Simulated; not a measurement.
ScAlN₂: single-point calculation

- system: ScAlN₂ (R-3m, 4 atoms in the cell)
- method: DFT, r2SCAN, plane waves, PAW, no spin polarisation

The structure was built on a prototype by a generator; it need not be a known phase. Some settings of this run were made unusual or wrong on purpose. The geometry comes from this level: r2SCAN. Figures and captions count atoms from 1; the log counts them from 0 in places.

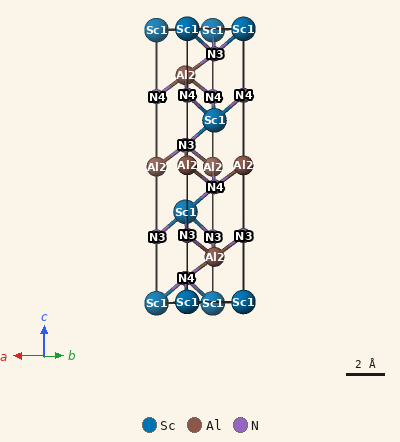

**Figure 1.** The input geometry (ball-and-stick view of the cell 3 times as large as that of the calculation, set on its symmetry axes, seen at an oblique angle; atoms are numbered from 1 in the order of the input). Near neighbours in the crystal (not all of them lie inside the picture): Sc has 6 N at 2.20 Å; Al has 6 N at 2.09 Å; N has 3 Al at 2.09 Å and 3 Sc at 2.20 Å.

**Input**
```yaml
crystal:
  lattice:
    - [1.5184655389, 0.8766864876, 4.9153867985]
    - [-1.5184655389, 0.8766864876, 4.9153867985]
    - [0.0, -1.7533729753, 4.9153867985]
  atoms:
    - { symbol: Sc, position: [1.0, 0.0, 0.0] }
    - { symbol: Al, position: [0.5, 0.5, 0.5] }
    - { symbol: "N", position: [0.2433103314, 0.2433103314, 0.2433103314] }
    - { symbol: "N", position: [0.7566896686, 0.7566896686, 0.7566896686] }
kpoints:
  mp_grid: { grid: [6, 6, 6] }
hamiltonian:
  xc: r2scan
scf:
  occupations: { method: gaussian, width: 1.5 }
  n_extra_bands: 5
output:
  forces: true
  stress: true
  eigenvalues: true
```

Run on 4 threads of an Arm (aarch64) CPU, shared host.

Launched with:
```bash
dft run input.yaml --threads 4 --pin off --max-ram 3686MiB --backend cpu --events-out ev --progress --plain --runs-dir out
```

**What the program printed**
```
basis.fft_grid_basis auto: the FFT boxes are laid along the combinations [[1, 0, -1], [0, 1, -1], [0, 0, 1]] of the cell's own vectors, 3.037, 3.037 and 5.219 Å long. The dense box has 24×24×40 points. Along the cell's own vectors, as sized, it would have 40×40×40, 2.78 times as many. Of the 12 symmetry operations that the crystal satisfies within crystal.symmetry.tolerance (time reversal apart; of a slab, those that keep its plane) the dense box along the cell's own vectors carries 12, and the one as laid loses 8 of those. basis.fft_grid_basis: typed keeps the cell's own vectors: state it where this run's energies or levels are differenced outside the engine with another run's, or held beside a run that keeps those vectors.
scf.n_extra_bands = 5 over 12 filled bands (N_el = 24.0): the run solves 17 bands
Engine: dft, aarch64-unknown-linux-gnu
Pseudopotentials: kind: paw
Pseudopotential: Sc, paw, valence charge 11, recommended cutoff 500 eV (meta_gga), Sc.paw
Pseudopotential: Al, paw, valence charge 3, recommended cutoff 500 eV (meta_gga), Al.paw
Pseudopotential: N, paw, valence charge 5, recommended cutoff 500 eV (meta_gga), N.paw
Functional definition: r2SCAN
  parameter k0 = 0.174
  parameter k1 = 0.065
  parameter a1 = 4.9479
  exchange = r2scan_x(k0 = k0, k1 = k1, a1 = a1)
  correlation = r2scan_c
Crystal: 4 atoms, lattice volume = 39.261 Å³
Basis set: ecut = 500 eV, 1019 PW (Γ), FFT grids on a1−a3, a2−a3, a3, exchange–correlation on 96×96×160 points (64 copies of the dense FFT grid, shifted against one another)
Bands: 17, of which v1, the nominal top of the filled ones, is band 12 counted from 1 (11 counted from 0)
Symmetry: 12 space group operations
Space group: R-3m (ITA 166), of the structure as read, at distance tolerance 3.4e-5 Å
k-points: 32 of 216
Non-local potential: Sc, projectors of the file, l = 0: 3, l = 1: 2, l = 2: 3, l = 3: 1
Non-local potential: Al, projectors of the file, l = 0: 2, l = 1: 2, l = 2: 1
Non-local potential: N, projectors of the file, l = 0: 2, l = 1: 2, l = 2: 1
PAW form: soft (Blöchl's): semilocal exchange-correlation on the pseudo side does not see the compensation charge
PAW frozen core: Sc, regenerated for the run's functional (the file was generated under x = pbe(κ = 0.804, μ = 0.2195149727645171), c = pbe(β = 0.06672455060314922))
PAW frozen core: Al, regenerated for the run's functional (the file was generated under x = pbe(κ = 0.804, μ = 0.2195149727645171), c = pbe(β = 0.06672455060314922))
PAW frozen core: N, regenerated for the run's functional (the file was generated under x = pbe(κ = 0.804, μ = 0.2195149727645171), c = pbe(β = 0.06672455060314922))
PAW one-centre angular grid: Sc, 590 points (default); XC on 160 Gauss nodes
PAW one-centre angular grid: Al, 302 points (default); XC on 160 Gauss nodes
PAW one-centre angular grid: N, 302 points (default); XC on 160 Gauss nodes
Initial density: superposition of atomic densities (neutral atoms: chi_scale 0, normalization atom), corrected by the library's trained network
Initial wavefunctions: pseudopotential atomic-orbital guess
Functional: x = r2scan, c = r2scan; τ floored in thin density (d = 2e-4 eV/Å³)
SCF iter   1: F=—  HF=-3457.420715 eV  |F-HF|=—  |Δ(HF+E_count)|=         —  Δρ=1.06e-2  dr2=4.81e-2  dr2_τ=2.49e-1  ethr=1.77e-3  ⟨swp⟩=5.0  Hψ=2668  notcnv=0
preconditioner: auto → none  [metal: Δε(μ)=1.323 eV  Ē_g=11.504 eV  σ=1.500 eV  W_gap=0.46  n_scr=8 (ndim 8)  ℏωp=23.7 eV  f_vac=0.000  D(μ)=0.29/eV (n_scr^D=0)  sad-step TF]
SCF iter   2: F=—  HF=-3457.618742 eV  |F-HF|=—  |Δ(HF+E_count)|=   1.98e-1  Δρ=6.60e-3  dr2=1.64e-2  dr2_τ=3.79e-4  ethr=2.00e-4  ⟨swp⟩=2.0  Hψ=1059  notcnv=0
SCF iter   3: F=—  HF=-3457.618611 eV  |F-HF|=—  |Δ(HF+E_count)|=   1.31e-4  Δρ=3.43e-3  dr2=4.72e-3  dr2_τ=4.32e-4  ethr=6.83e-5  ⟨swp⟩=2.0  Hψ=801  notcnv=0
SCF iter   4: F=—  HF=-3457.617586 eV  |F-HF|=—  |Δ(HF+E_count)|=   1.03e-3  Δρ=5.92e-4  dr2=2.40e-4  dr2_τ=5.53e-5  ethr=1.97e-5  ⟨swp⟩=2.0  Hψ=798  notcnv=0
SCF iter   5: F=—  HF=-3457.617532 eV  |F-HF|=—  |Δ(HF+E_count)|=   5.41e-5  Δρ=3.92e-4  dr2=8.95e-5  dr2_τ=3.42e-6  ethr=9.98e-7  ⟨swp⟩=2.0  Hψ=742  notcnv=0
SCF iter   6: F=—  HF=-3457.617514 eV  |F-HF|=—  |Δ(HF+E_count)|=   1.76e-5  Δρ=7.80e-5  dr2=2.21e-6  dr2_τ=8.98e-8  ethr=3.73e-7  ⟨swp⟩=2.7  Hψ=790  notcnv=0
SCF iter   7: F=-3457.617515 eV  HF=-3457.617515 eV  |F-HF|=1.47e-9  |Δ(HF+E_count)|=   6.28e-7  Δρ=9.06e-6  dr2=2.01e-8  dr2_τ=3.02e-9  ethr=4.17e-10  ⟨swp⟩=3.1  Hψ=2254  notcnv=0
the search or the solves at the SCF's close seem to have found levels that the self-consistency loop had missed (the run counts 1). By its estimate they hold 7.34e-9 electrons. The energies and the density leave them out; if the run goes on with those levels, later outputs use occupations computed again with them
SCF 1 converged in 7 iterations: F = -3457.617515 eV  dr2 = 2.01e-8
  greatest PAW one-centre occupation: 1.000 electrons in one spin orbital (limit 2), on the Sc atom at site 0 (counted from 0), in its partial waves of l = 1
```

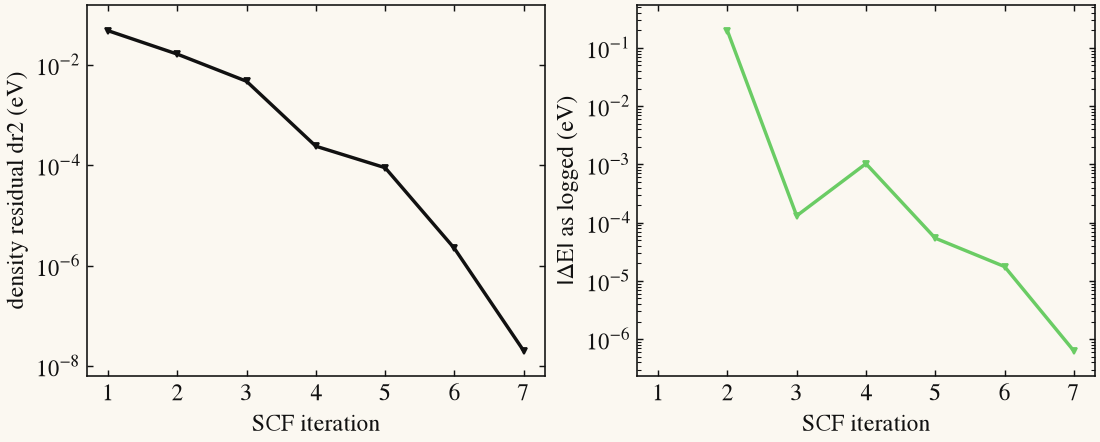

**Figure 2.** Convergence of the self-consistent field: density residual dr2 and size of the energy change against the SCF iteration. The residual falls at every step.

```
SCF converged after 7 iterations
Free energy (F): -3457.617515 eV
Harris-Foulkes:  -3457.617515 eV  (|F-HF|=1.47e-9)
Internal energy: -3457.259496 eV  (E = F + TS)
E sigma→0 (E₀):  -3457.438505 eV
Entropy (-TS):   -0.358018 eV (-89.505 meV/atom)
Fermi energy:    12.878108 eV
--- Per-component energies (eV) ---
  E_band       = -74.999744
  E_kinetic    = 559.209967
  E_local      = -1108.944549  (includes V_loc(G=0)·N_el)
  E_nonlocal   = 176.685106
  E_hartree    = 395.463806
  E_xc         = -262.732204
  E_vxc        = -351.022569  (∫ρ·V_xc dr)
  E_paw        = -1693.813801  (= ΣΔE_a)
  E_vpaw       = -162.521119  (= ΣTr[D̂ρ^β])
  E_aug_tail   = 0.000037  (compensation charges beyond the density's cutoff)
  E_vtau       = 20.666110  (kinetic-family band-sum trace: ∫τ·v_τ [+ j·A + Jᵃ·Aᵃ] dr)
  E_ewald      = -1522.770127
  E_core_change = -0.357729  (= ΣΔE_core)
  E_smearing   = -0.358018  (= −TS)
  E_closure    = 0.000000  (closes the sum)
  Σ components = -3457.617515   (vs F -3457.617515, Δ=0.00e0)
--- Forces (eV/Å), atoms counted from 1 ---
  atom   1  Sc     0.00000000     0.00000000    -0.00000000
  atom   2  Al     0.00000000     0.00000000     0.00000000
  atom   3  N      0.00000000     0.00000000    -0.19506142
  atom   4  N      0.00000000    -0.00000000     0.19506142
  max |Σ_I F_I| component: 2.78e-17 eV/Å
--- Stress (GPa, compression-positive) ---
       -0.029568       0.000000       0.000000
        0.000000      -0.029568      -0.000000
        0.000000      -0.000000       1.296177
  P = ⅓ Tr σ = 0.4123 GPa (4.123 kbar)
--- Band table (eV; the first three rows and the last of 32) ---
  k-point 0: bands = ["-38.0857", "-15.9474", "-15.4555", "-15.4555", "-4.6658", "-1.7842", "5.7307", "9.7134", "9.7134", "11.7160", "11.7160", "12.0604", "15.6492", "15.8265", "15.8265", "17.8832", "18.1466"]
  k-point 1: bands = ["-38.0588", "-15.8943", "-15.6551", "-15.4948", "-4.2065", "-1.8028", "6.2360", "8.8166", "9.5897", "10.0773", "11.2931", "11.3676", "15.4101", "16.1255", "16.4678", "17.8518", "18.1927"]
  k-point 2: bands = ["-38.0047", "-16.0363", "-15.7830", "-15.5726", "-3.1899", "-1.7395", "6.5523", "7.3488", "8.2796", "9.1206", "10.2383", "10.9851", "14.8628", "17.3110", "17.4472", "18.3460", "18.3765"]
  k-point 31: bands = ["-38.0855", "-15.9656", "-15.4557", "-15.4557", "-3.8646", "-2.9327", "8.0909", "8.9111", "10.1307", "10.1307", "11.0952", "11.0952", "15.5816", "15.9997", "15.9997", "18.0881", "18.0881"]
```

**Outcome**

| quantity | value |
| --- | --- |
| outcome | converged |
| space group (tolerance 0.01 Å) | R-3m (166) |
| electrons treated | 24 |
| free energy | −3457.6175 eV |
| Fermi energy | 12.878 eV |
| band gap | 1.27 eV |
| pressure | 0.41 GPa |
| largest force (length of the vector) | 0.195 eV/Å |
| wall time | 1.4 s (CPU time 4.5 s) |
| peak memory | 0.43 GiB |

**What went wrong**

Some settings of this run were drawn to be unusual or wrong. It converged; results that depend on the unusual settings are not reference values.
